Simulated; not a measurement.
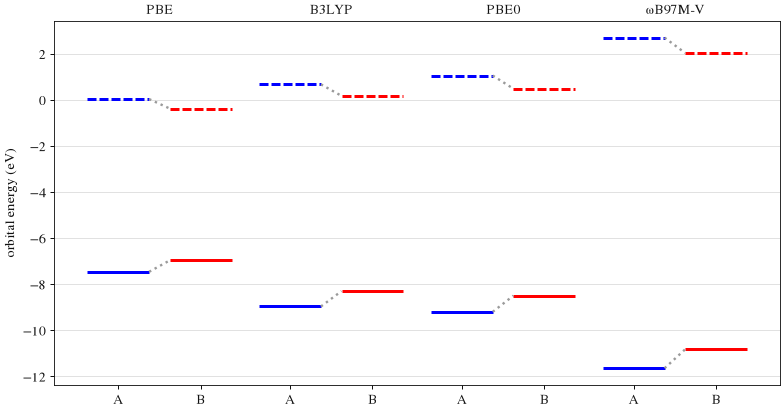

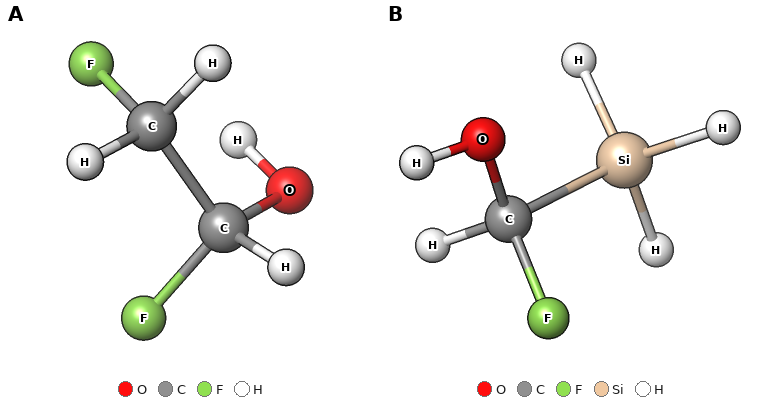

One change: A, C₂H₄F₂O (SMILES O[C@H](F)CF), becomes B, CH₅FOSi (SMILES O[C@H](F)[SiH3]). CH₂F (bound through C) on C is replaced by SiH₃. HOMO (solid) and LUMO (dashed) computed in def2-TZVPP at PBE0-D4/def2-TZVP geometries, both minima by their frequencies, gas phase. Empty levels above zero depend strongly on the basis.

> What does the change do to HOMO and LUMO?

PBE: the HOMO rises by 0.49 eV, the LUMO falls by 0.41 eV, and the separation goes from 7.50 to 6.59 eV. B3LYP: the HOMO rises by 0.67 eV, the LUMO falls by 0.50 eV, and the separation goes from 9.64 to 8.47 eV. PBE0: the HOMO rises by 0.70 eV, the LUMO falls by 0.57 eV, and the separation goes from 10.25 to 8.98 eV. ωB97M-V: the HOMO rises by 0.82 eV, the LUMO falls by 0.67 eV, and the separation goes from 14.35 to 12.86 eV.

> Do the functionals agree on the effect?

They agree on the direction for both levels; the HOMO shift lies between 0.49 and 0.82 eV and the LUMO shift between −0.67 and −0.41 eV, while the separations themselves differ by up to 6.9 eV between functionals.

Known limits of this run: one conformer of each flexible molecule.
